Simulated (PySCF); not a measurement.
## Geometry relaxation, with input and output: CO₂

- system: CO₂, SMILES O=C=O
- method: SVWN5/def2-SVP, RKS (PySCF 2.14.0)

The geometry comes from this level: GFN2-xTB symmetrised. Figures and captions count atoms from 1; the log counts them from 0 in places.

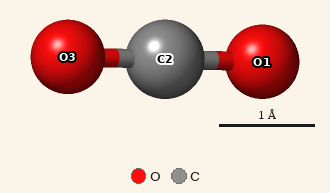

The input geometry (ball-and-stick view, seen at an oblique angle; atoms are numbered from 1 in the order of the input). Bond lengths as drawn: C–O 1.14 Å.

Input (input.py)
```python
import numpy
from pyscf import gto, dft, symm
from pyscf.hessian import thermo
from pyscf.geomopt.geometric_solver import kernel as optimise

system = gto.Mole()
system.atom = 'input.xyz'
system.max_memory = 1860
system.charge = 0
system.spin = 0
system.verbose = 3
system.basis = 'def2-svp'
system.build()

calc0 = dft.RKS(system, xc='svwn')
calc0.grids.level = 4
calc0.conv_tol = 1e-10
converged, mol_eq = optimise(calc0, maxsteps=80)
print('converged:', converged)
print(mol_eq.tostring())

calc0.reset(mol_eq)
system = mol_eq
calc0.kernel()
energy = calc0.e_tot
print(f'total energy: {energy:.8f} hartree')
hess = calc0.Hessian().kernel()
modes = thermo.harmonic_analysis(system, hess)
print('frequencies (1/cm)', numpy.round(modes['freq_wavenumber'], 1))
symm.geom.TOLERANCE = 1e-3  # for the symmetry number
th = thermo.thermo(calc0, modes['freq_au'], 298.15, 101325)
thermo.dump_thermo(system, th)
```

File input.xyz
```
3
CO2
O      0.000000     0.000000    -1.143608
C      0.000000     0.000000     0.000000
O      0.000000     0.000000     1.143608
```

Launch command:
```bash
OMP_NUM_THREADS=1 python input.py
```

Output
```
#|     Arguments passed to driver run_optimizer():      |#
customengine              <pyscf.geomopt.geometric_solver.PySCFEngine object>
maxiter                   80
----------------------------------------------------------
Custom engine selected.
Bonds will be generated from interatomic distances less than 1.20 times sum of covalent radii
9 internal coordinates being used (instead of 9 Cartesians)
Internal coordinate system (atoms numbered from 1):
Distance 1-2
Distance 2-3
LinearAngleX 1-2-3
LinearAngleY 1-2-3
Translation-X 1-3
Translation-Y 1-3
Translation-Z 1-3
Rotation-A 1-3
Rotation-B 1-3
Rotation-C 1-3
<class 'geometric.internal.Distance'> : 2
<class 'geometric.internal.LinearAngle'> : 2
<class 'geometric.internal.TranslationX'> : 1
<class 'geometric.internal.TranslationY'> : 1
<class 'geometric.internal.TranslationZ'> : 1
<class 'geometric.internal.RotationA'> : 1
<class 'geometric.internal.RotationB'> : 1
<class 'geometric.internal.RotationC'> : 1
> ===== Optimization Info: ====
> Job type: Energy minimization
> Maximum number of optimization cycles: 80
> Initial / maximum trust radius (Angstrom): 0.100 / 0.300
> Convergence Criteria:
> Will converge when all 5 criteria are reached:
>  |Delta-E| < 1.00e-06
>  RMS-Grad  < 3.00e-04
>  Max-Grad  < 4.50e-04
>  RMS-Disp  < 1.20e-03
>  Max-Disp  < 1.80e-03
> === End Optimization Info ===

Geometry optimization cycle 1
Cartesian coordinates (Angstrom)
 Atom        New coordinates             dX        dY        dZ
   O   0.000000   0.000000  -1.143608    0.000000  0.000000  0.000000
   C   0.000000   0.000000   0.000000    0.000000  0.000000  0.000000
   O   0.000000   0.000000   1.143608    0.000000  0.000000  0.000000

WARN: Mole.unit (angstrom) is changed to Bohr

converged SCF energy = -187.044922074372
--------------- RKS_Scanner gradients ---------------
         x                y                z
0 O     0.0000000000    -0.0000000000     0.0525034845
1 C     0.0000000000     0.0000000000    -0.0000000001
2 O     0.0000000000     0.0000000000    -0.0525034845
----------------------------------------------
cycle 1: E = -187.044922074  dE = -187.045  norm(grad) = 0.0742511
Step    0 : Gradient = 4.287e-02/5.250e-02 (rms/max) Energy = -187.0449220744
Hessian Eigenvalues: 5.00000e-02 5.00000e-02 5.00000e-02 ... 2.50000e-01 1.39150e+00 1.39150e+00

Geometry optimization cycle 2
Cartesian coordinates (Angstrom)
 Atom        New coordinates             dX        dY        dZ
   O  -0.000000   0.000000  -1.163575   -0.000000  0.000000 -0.019967
   C  -0.000000  -0.000000   0.000000   -0.000000 -0.000000  0.000000
   O  -0.000000  -0.000000   1.163575   -0.000000 -0.000000  0.019967
converged SCF energy = -187.047073168917
--------------- RKS_Scanner gradients ---------------
         x                y                z
0 O    -0.0000000000    -0.0000000000     0.0055738243
1 C     0.0000000000     0.0000000000    -0.0000000589
2 O    -0.0000000000     0.0000000000    -0.0055737654
----------------------------------------------
cycle 2: E = -187.047073169  dE = -0.00215109  norm(grad) = 0.00788254
Step    1 : Displace = 1.630e-02/1.997e-02 (rms/max) Trust = 1.000e-01 (=) Grad = 4.551e-03/5.574e-03 (rms/max) E (change) = -187.0470731689 (-2.151e-03) Quality = 1.086
Hessian Eigenvalues: 5.00000e-02 5.00000e-02 5.00000e-02 ... 2.50000e-01 1.24378e+00 1.39150e+00

Geometry optimization cycle 3
Cartesian coordinates (Angstrom)
 Atom        New coordinates             dX        dY        dZ
   O  -0.000000   0.000000  -1.165946   -0.000000  0.000000 -0.002371
   C  -0.000000  -0.000000   0.000000    0.000000  0.000000  0.000000
   O   0.000000  -0.000000   1.165946    0.000000 -0.000000  0.002371
converged SCF energy = -187.047099946942
--------------- RKS_Scanner gradients ---------------
         x                y                z
0 O     0.0000000000    -0.0000000000     0.0004081446
1 C    -0.0000000000    -0.0000000000     0.0000142293
2 O     0.0000000000     0.0000000000    -0.0004223739
----------------------------------------------
cycle 3: E = -187.047099947  dE = -2.6778e-05  norm(grad) = 0.000587524
Step    2 : Displace = 1.936e-03/2.371e-03 (rms/max) Trust = 1.414e-01 (+) Grad = 3.392e-04/4.224e-04 (rms/max) E (change) = -187.0470999469 (-2.678e-05) Quality = 1.072
Hessian Eigenvalues: 5.00000e-02 5.00000e-02 5.00000e-02 ... 2.50000e-01 1.15111e+00 1.39152e+00

Geometry optimization cycle 4
Cartesian coordinates (Angstrom)
 Atom        New coordinates             dX        dY        dZ
   O  -0.000000   0.000000  -1.166136   -0.000000  0.000000 -0.000190
   C  -0.000000   0.000000  -0.000002   -0.000000  0.000000 -0.000002
   O   0.000000  -0.000000   1.166138   -0.000000 -0.000000  0.000192
converged SCF energy = -187.047100098457
--------------- RKS_Scanner gradients ---------------
         x                y                z
0 O    -0.0000000000     0.0000000000     0.0000094302
1 C     0.0000000000    -0.0000000000    -0.0000113500
2 O     0.0000000000    -0.0000000000     0.0000019199
----------------------------------------------
cycle 4: E = -187.047100098  dE = -1.51515e-07  norm(grad) = 1.48808e-05
```

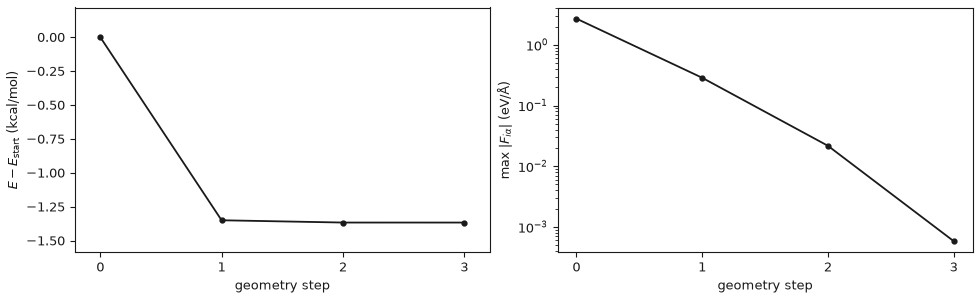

Progress of the relaxation, step by step (steps are counted from 0).

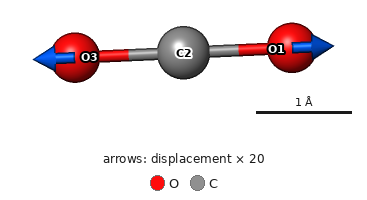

The starting structure with the displacements as blue arrows, magnified 20 times (ball-and-stick view, seen at a tilt). The two geometries are laid on each other by the best rigid fit. After 3 geometry steps the energy has fallen by 1.37 kcal/mol. Largest force component: 2.7 eV/Å at the start, 0.00058 eV/Å at the end. The largest moves after the best rigid fit, 0.023 Å, are those of O1 and O3. C stays in place. Among the contacts that change: C2–O3 1.144 → 1.166 Å. (Atoms are counted from 1 in the order of the input.)

```
Step    3 : Displace = 1.559e-04/1.919e-04 (rms/max) Trust = 2.000e-01 (+) Grad = 8.591e-06/1.135e-05 (rms/max) E (change) = -187.0471000985 (-1.515e-07) Quality = 1.011
Hessian Eigenvalues: 5.00000e-02 5.00000e-02 5.00000e-02 ... 2.50000e-01 1.15111e+00 1.39152e+00
Converged! =D

converged: True
O          -0.00000000        0.00000000       -1.16613600
C          -0.00000000        0.00000000       -0.00000194
O           0.00000000       -0.00000000        1.16613794
converged SCF energy = -187.047100098456
total energy: -187.04710010 hartree
frequencies (1/cm) [ 636.2  636.2 1372.3 2489.8]
temperature 298.1500 [K]
pressure 101325.00 [Pa]
Rotational constants [GHz] inf 11.61436 11.61436
Symmetry number 2
Zero-point energy (ZPE) 0.01170 [Eh]   30710.768 [J/mol]
                           tot       elec      trans        rot        vib
Entropy [J/mol/K]       214.087      0.000    155.944     54.783      3.361
Cv [J/mol/K]             29.281      0.000     12.472      8.314      8.494
Cp [J/mol/K]             37.595      0.000     20.786      8.314      8.494
Internal energy [J/mol]                      3718.434   2478.956  31473.753
Internal energy [Eh]   -187.03275  -187.04710
Enthalpy [J/mol]                             6197.391   2478.956  31473.753
Enthalpy [Eh]          -187.03181
Gibbs free energy [J/mol]                  -40297.197 -13854.686  30471.799
Gibbs free energy [Eh] -187.05612
```

Trajectory as extended XYZ (Å, eV, eV/Å), 4 frames, from step=0 to step=3
```
3
Properties=species:S:1:pos:R:3:forces:R:3 step=0 energy=-5089.75162
O     0.0000    0.0000   -1.1436    0.0000   0.0000  -2.6998
C     0.0000    0.0000    0.0000    0.0000   0.0000   0.0000
O     0.0000    0.0000    1.1436    0.0000   0.0000   2.6998
3
Properties=species:S:1:pos:R:3:forces:R:3 step=1 energy=-5089.81015
O     0.0000    0.0000   -1.1636    0.0000   0.0000  -0.2866
C     0.0000    0.0000    0.0000    0.0000   0.0000   0.0000
O     0.0000    0.0000    1.1636    0.0000   0.0000   0.2866
3
Properties=species:S:1:pos:R:3:forces:R:3 step=2 energy=-5089.81088
O     0.0000    0.0000   -1.1659    0.0000   0.0000  -0.0210
C     0.0000    0.0000    0.0000    0.0000   0.0000  -0.0007
O     0.0000    0.0000    1.1659    0.0000   0.0000   0.0217
3
Properties=species:S:1:pos:R:3:forces:R:3 step=3 energy=-5089.81089
O     0.0000    0.0000   -1.1661    0.0000   0.0000  -0.0005
C     0.0000    0.0000    0.0000    0.0000   0.0000   0.0006
O     0.0000    0.0000    1.1661    0.0000   0.0000  -0.0001
```

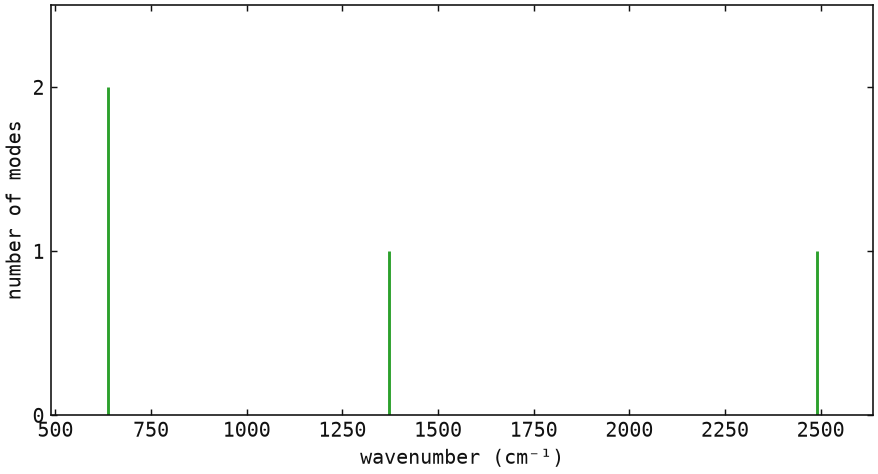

Harmonic vibrational wavenumbers from the force constants; neighbouring modes closer than 8 cm⁻¹ are counted in one stick. 4 modes from 636 to 2490 cm⁻¹, none imaginary.

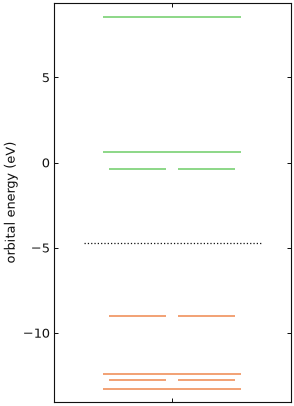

Orbital energies near the frontier; the dotted line parts filled from empty levels, and levels within 0.02 eV of each other stand side by side. Highest filled −9.00 eV, lowest empty −0.38 eV, 8.62 eV apart.

Key numbers

| quantity | value |
| --- | --- |
| outcome | converged |
| total energy | −187.047100 hartree |
| basis functions | 42 |
| HOMO | −9.00 eV |
| LUMO | −0.38 eV |
| zero-point energy | 0.011697 hartree |
| dipole moment | 0.00 D |
| wavenumbers, lowest and highest | 636 and 2490 cm⁻¹ |
| hardware | 1 thread of Intel Xeon (Granite Rapids), 96 GiB of memory available, shared host |
| wall time | 9 s |
| peak memory | 0.4 GiB |
